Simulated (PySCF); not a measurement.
# H2CO (formaldehyde) at 6 levels

Aim: a comparison of 6 runs (SVWN5/STO-3G, r2SCAN/STO-3G, CCSDT(Q)/STO-3G, CCSDTQ/STO-3G, NEVPT2(2,2)/STO-3G, FCI/STO-3G) of H2CO (formaldehyde). 

Program for the calculation: PySCF 2.14.0.

3 further runs of the same task are left out: 3 set aside as unsound or not needed.

## Step 1: The system as given

The species is H2CO (4 atoms), meant as a singlet with charge 0. SMILES: `C=O`. The C1–H4 distance was set to 1.996 Å, away from the relaxed value. At this shape a bond of the SMILES string is far longer than usual.

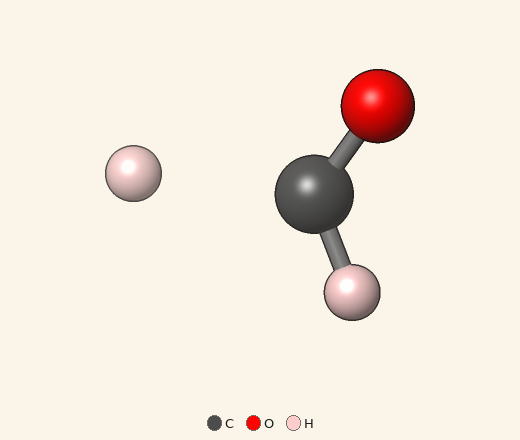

The structure, seen from a chosen angle (carbon dark grey, oxygen red, hydrogen pink).

## Step 2: A single-point energy at SVWN5/STO-3G (run 1)

The input, job.py:

```python
from pyscf import gto, dft

mol = gto.M(
    atom='C 0.110401 0.877567 0.000060; O 0.805201 1.424167 0.804660; H -0.431599 1.439467 -0.787140; H -0.144300 -1.101900 -0.007500',
    verbose=3,
    max_memory=1860,
    basis='sto-3g',
)

calc0 = dft.RKS(mol, xc='svwn')
calc0.grids.level = 5
calc0.conv_tol = 1e-10
calc0.kernel()
if not calc0.converged:
    calc0 = calc0.newton().run(calc0.mo_coeff, calc0.mo_occ)

energy = calc0.e_tot
print('E(%s) = %.9f' % ('SVWN5', energy))
```

Launch:

```
OMP_NUM_THREADS=1 python job.py
```

Standard output:

```text
converged SCF energy = -111.901381709313
E(SVWN5) = -111.901381709
```

Run time: 1.4 s. Hardware: 1 thread of Arm Neoverse V2, shared host; peak memory 0.13 GiB.

## Step 3: The energy at r2SCAN/STO-3G (run 2)

The input, calc.py:

```python
from pyscf import gto, dft

mol = gto.M(
    atom='''
C      0.208628     1.658361     0.000113
O      1.521609     2.691286     1.520587
H     -0.815604     2.720198    -1.487479
H     -0.272687    -2.082289    -0.014173
''',
    unit='bohr',
    spin=0,
    max_memory=1860,
    basis='sto-3g',
    verbose=3,
)

myscf = dft.RKS(mol)
myscf.xc = 'r2scan'
myscf.conv_tol = 1e-10
myscf.grids.level = 5
myscf.kernel()
if not myscf.converged:
    myscf = myscf.newton().run(myscf.mo_coeff, myscf.mo_occ)

e_tot = myscf.e_tot
print('E = %.10f Eh' % e_tot)
```

Launch:

```
OMP_NUM_THREADS=1 python calc.py
```

Standard output:

```text
converged SCF energy = -112.777379471232
E = -112.7773794712 Eh
```

Wall time 2.2 s (1 thread of Arm Neoverse V2, shared host); peak memory 0.17 GiB.

Runs 3 to 5 aren't shown in full; the table further down has their settings and results.

## Step 4: A single-point energy at FCI/STO-3G (run 6)

The input, input.py:

```python
from pyscf import gto, mcscf
from pyscf import fci

molecule = gto.M(
    atom='''
C    0.110401   0.877567   0.000060
O    0.805201   1.424167   0.804660
H   -0.431599   1.439467  -0.787140
H   -0.144300  -1.101900  -0.007500
''',
    charge=0,
    verbose=3,
    max_memory=1860,
    basis='sto-3g',
)

calc0 = molecule.RHF()
calc0.conv_tol = 1e-10
calc0.kernel()
if not calc0.converged:
    calc0 = calc0.newton().run(calc0.mo_coeff, calc0.mo_occ)

cas = mcscf.CASCI(calc0, calc0.mo_coeff.shape[-1] - 2, (molecule.nelec[0] - 2, molecule.nelec[1] - 2))  # full CI above the frozen core
cas.fcisolver = fci.direct_spin0.FCI(molecule)  # even spin states alone
cas.kernel()
print('<S^2> = %.4f' % cas.fcisolver.spin_square(cas.ci, cas.ncas, cas.nelecas)[0])
energy = cas.e_tot
print('Final energy', energy)
```

Launch:

```
OMP_NUM_THREADS=1 python input.py
```

Standard output:

```text
converged SCF energy = -112.149146306567
CASCI E = -112.376630925198  E(CI) = -38.4323716165086  S^2 = 0.0000000
<S^2> = 0.0000
Final energy -112.37663092519773
```

Run time: 1 s. Hardware: 1 thread of Arm Neoverse V2, shared host; peak memory 0.12 GiB.

## Step 5: Overview of the runs

```
run               level  integration grid  frozen core orbitals  energy (Eh)  dipole moment (D) of the reference  HOMO energy (eV)  LUMO energy (eV)  wall time
  1        SVWN5/STO-3G                 5                     –  -111.901382                                1.22             -2.86              0.41      1.4 s
  2       r2SCAN/STO-3G                 5                     –  -112.777379                                1.30             -3.37              0.51      2.2 s
  3     CCSDT(Q)/STO-3G                 –                     2  -112.376492                                1.38             -6.96              5.12     0.93 s
  4       CCSDTQ/STO-3G                 –                     2  -112.376632                                1.38             -6.96              5.12      4.8 s
  5  NEVPT2(2,2)/STO-3G                 –                     –  -112.355398                                1.38             -6.96              5.12     0.72 s
  6          FCI/STO-3G                 –                     2  -112.376631                                1.38             -6.96              5.12        1 s
```

## Step 6: Results

| quantity | value |
| --- | --- |
| run 6: total energy | -112.37663 Eh |
| run 6: dipole moment (Hartree–Fock density) | 1.38 D |
| run 6: HOMO energy (Hartree–Fock orbitals) | -6.96 eV |
| run 6: LUMO energy (Hartree–Fock orbitals) | 5.12 eV |
| run 6: HOMO–LUMO gap (Hartree–Fock orbitals) | 12.09 eV |
| run 6: correlation energy (2 core orbitals frozen) | -227.5 mEh |

**Reading.** Against full CI in this basis: CCSDT(Q) +0.1 mEh; CCSDTQ -0.0 mEh. Totals of different functionals can't be ranked against each other. In runs 1, 2, 3, 4, 5, 6 the basis is minimal, so the values are rough. In runs 1, 2 a closed-shell determinant meets a far-stretched bond, which it describes badly. All runs together took 11 s, the longest 4.8 s.
